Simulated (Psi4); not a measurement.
# CH4F2Si (SMILES C[SiH](F)F) at MP3/cc-pVDZ

Aim: the vertical singlet–triplet gap of CH4F2Si at MP3/cc-pVDZ, from 2 runs. 

The results are computed with Psi4 1.11.

3 further runs of the same task are left out: 2 that didn't finish, 1 set aside as unsound or not needed.

## 1. The system as given

The species is CH4F2Si (8 atoms), meant as a singlet with charge 0. As SMILES, `C[SiH](F)F`. Geometry: relaxed at PBE0-D4/def2-TZVP.

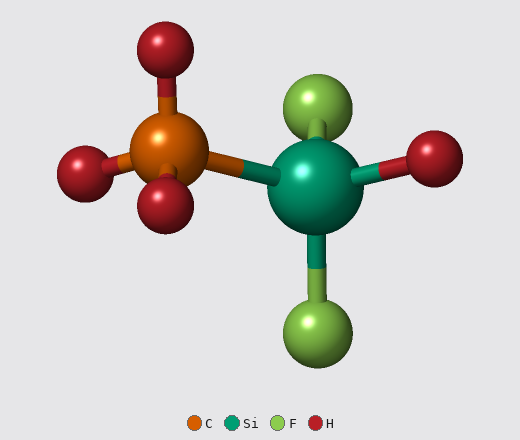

Viewed from a chosen angle; carbon orange, silicon teal, fluorine green, hydrogen red.

## 2. The energy at MP3/cc-pVDZ

The input, input.dat:

```
memory 2200 mb

molecule {
  0 1
  C     -0.387100     0.881700    -0.174700
  Si     0.329300    -0.775200     0.180600
  F      1.916300    -0.678300     0.226700
  F     -0.035400    -1.783900    -0.994000
  H     -0.013400     1.269000    -1.125400
  H     -0.122700     1.591000     0.613300
  H     -1.476800     0.824400    -0.231400
  H     -0.118100    -1.385700     1.449000
  symmetry c1
}

set basis cc-pVDZ
set puream true
set e_convergence 1e-09
set d_convergence 1e-08
set scf_type pk
set num_frozen_docc 8
set mp_type conv

energy("mp3")
print_variables()
```

Command:

```
$ psi4 input.dat output.dat -n 1
```

output.dat:

```text
[...]
  Running in c1 symmetry.
[...]
  Nuclear repulsion =  183.047944540804366
[...]
  Multiplicity = 1
[...]
  Nalpha       = 21
  Nbeta        = 21
[...]
    Number of basis functions: 80
[...]
   @RHF iter   1:  -528.04254559867559   -8.08987e-01   5.83489e-03 DIIS/ADIIS
[...]
   @RHF iter  10:  -528.14434878502971   -5.34328e-12   5.22621e-09 DIIS
[...]
    Orbital Energies [Eh]
    ---------------------
    Doubly Occupied:
       1A    -68.871164     2A    -26.293914     3A    -26.293908
       4A    -11.235121     5A     -6.212035     6A     -4.320571
       7A     -4.318869     8A     -4.316872     9A     -1.607457
      10A     -1.587343    11A     -0.976153    12A     -0.786206
      13A     -0.708354    14A     -0.693123    15A     -0.683857
      16A     -0.655026    17A     -0.635832    18A     -0.586613
      19A     -0.573424    20A     -0.557073    21A     -0.474394
[...]
  @RHF Final Energy:  -528.14434878502971
   => Energetics <=
    Nuclear Repulsion Energy =            183.0479445408043659
    One-Electron Energy =               -1097.6099692335683358
    Two-Electron Energy =                 386.4176759077343490
    Total Energy =                       -528.1443487850297061
[...]
 Multipole Moments:
 ------------------------------------------------------------------------------------
     Multipole            Electronic (a.u.)      Nuclear  (a.u.)        Total (a.u.)
 ------------------------------------------------------------------------------------
 L = 1.  Multiply by 2.5417464519 to convert [e a0] to [Debye]
 Dipole X            :          3.6759360           -4.2762117           -0.6002757
 Dipole Y            :         -5.0669692            5.7380870            0.6711178
 Dipole Z            :         -1.2880383            1.6399405            0.3519022
 Magnitude           :                                                    0.9667291
[...]
	SCS-MP2 Total Energy (a.u.)        :  -528.74777130093446
	SOS-MP2 Total Energy (a.u.)        :  -528.74220761534730
[...]
	SOS-PI-MP2 Total Energy (a.u.)     :  -528.78819675614091
[...]
	MP2 Total Energy (a.u.)            :  -528.75889867210901
[...]
	SCS-MP3 Total Energy (a.u.)        :  -528.75274514087766
[...]
	MP3 Total Energy (a.u.)            :  -528.77879403188194
[...]
```

Wall time 13 s (1 thread of AMD EPYC 7R43 (Zen 3), shared host); peak memory 0.47 GiB.

## 3. The triplet

The input, job.py:

```python
import psi4

psi4.set_memory(2200000000)
psi4.set_num_threads(1)
psi4.set_output_file('psi4.out', False)

geom = psi4.geometry("""
0 3
C     -0.387100     0.881700    -0.174700
Si     0.329300    -0.775200     0.180600
F      1.916300    -0.678300     0.226700
F     -0.035400    -1.783900    -0.994000
H     -0.013400     1.269000    -1.125400
H     -0.122700     1.591000     0.613300
H     -1.476800     0.824400    -0.231400
H     -0.118100    -1.385700     1.449000
units angstrom
symmetry c1
""")

options = {'basis': 'cc-pVDZ', 'reference': 'uhf', 'puream': True, 'e_convergence': 1e-09, 'd_convergence': 1e-08, 'scf_type': 'pk', 'num_frozen_docc': 8, 'maxiter': 100, 'mp_type': 'conv', 'soscf': True, 'soscf_start_convergence': 0.001}
psi4.set_options(options)

result = psi4.energy('mp3', molecule=geom)
print('E =', round(result, 9))
for k, v in sorted(psi4.core.scalar_variables().items()):
    print(f'{k:45s} {v:18.10f}')
```

Command:

```
$ python job.py
```

psi4.out:

```text
[...]
  Running in c1 symmetry.
[...]
  Nuclear repulsion =  183.047944540804366
[...]
  Multiplicity = 3
[...]
  Nalpha       = 22
  Nbeta        = 20
[...]
    Number of basis functions: 80
[...]
   @UHF iter   1:  -527.66878577154228   -4.35227e-01   5.76461e-03 ADIIS/DIIS
[...]
   @UHF iter  50:  -527.78733614549105   -4.09273e-12   8.81742e-09 SOSCF, nmicro=conv
[...]
   @S^2 Observed:                2.021061072E+00
[...]
    Orbital Energies [Eh]
    ---------------------
    Alpha Occupied:
       1A    -68.878333     2A    -26.302102     3A    -26.270831
       4A    -11.337181     5A     -6.218165     6A     -4.329820
       7A     -4.326637     8A     -4.322739     9A     -1.611105
      10A     -1.576457    11A     -1.078158    12A     -0.800663
      13A     -0.711754    14A     -0.701343    15A     -0.698051
      16A     -0.657843    17A     -0.648901    18A     -0.636189
      19A     -0.625530    20A     -0.622435    21A     -0.553281
      22A     -0.096326
    Alpha Virtual:
      23A      0.145872    24A      0.181306    25A      0.204696
[...]
  @UHF Final Energy:  -527.78733614549105
   => Energetics <=
    Nuclear Repulsion Energy =            183.0479445408043659
    One-Electron Energy =               -1096.8208323266992466
    Two-Electron Energy =                 385.9855516404038553
    Total Energy =                       -527.7873361454910537
  UHF NO Occupations:
  HONO-2 :   20  A 1.9916227
  HONO-1 :   21  A 1.0000000
[...]
 Multipole Moments:
 ------------------------------------------------------------------------------------
     Multipole            Electronic (a.u.)      Nuclear  (a.u.)        Total (a.u.)
 ------------------------------------------------------------------------------------
 L = 1.  Multiply by 2.5417464519 to convert [e a0] to [Debye]
 Dipole X            :          3.0756392           -4.2762117           -1.2005724
 Dipole Y            :         -4.5080914            5.7380870            1.2299957
 Dipole Z            :         -1.8190962            1.6399405           -0.1791557
 Magnitude           :                                                    1.7281089
[...]
	SCS-MP2 Total Energy (a.u.)        :  -528.38582489847681
	SOS-MP2 Total Energy (a.u.)        :  -528.37861219101285
[...]
	SOS-PI-MP2 Total Energy (a.u.)     :  -528.42409496374523
[...]
	MP2 Total Energy (a.u.)            :  -528.40025031340508
[...]
	SCS-MP3 Total Energy (a.u.)        :  -528.39050869670166
[...]
	MP3 Total Energy (a.u.)            :  -528.41898550630447
[...]
```

Run time: 44 s. Hardware: 1 thread of AMD EPYC 7R43 (Zen 3), shared host; peak memory 0.5 GiB.

## 4. Summary of results

Level: MP3/cc-pVDZ, 8 core orbitals frozen.

```
                                                           quantity          value
                                              singlet: total energy  -528.77879 Eh
                       singlet: HOMO energy (Hartree–Fock orbitals)      -12.91 eV
                       singlet: LUMO energy (Hartree–Fock orbitals)        4.83 eV
                     singlet: HOMO–LUMO gap (Hartree–Fock orbitals)       17.74 eV
               singlet: correlation energy (8 core orbitals frozen)     -634.4 mEh
                                              triplet: total energy  -528.41899 Eh
triplet: HOMO energy (Hartree–Fock orbitals) (highest over α and β)       -2.62 eV
               triplet: correlation energy (8 core orbitals frozen)     -631.6 mEh
                         triplet: ⟨S²⟩ of the reference determinant          2.021
                   vertical energy of the triplet above the singlet       9.791 eV
```

At this shape the triplet lies 9.79 eV (226 kcal/mol) above the singlet.
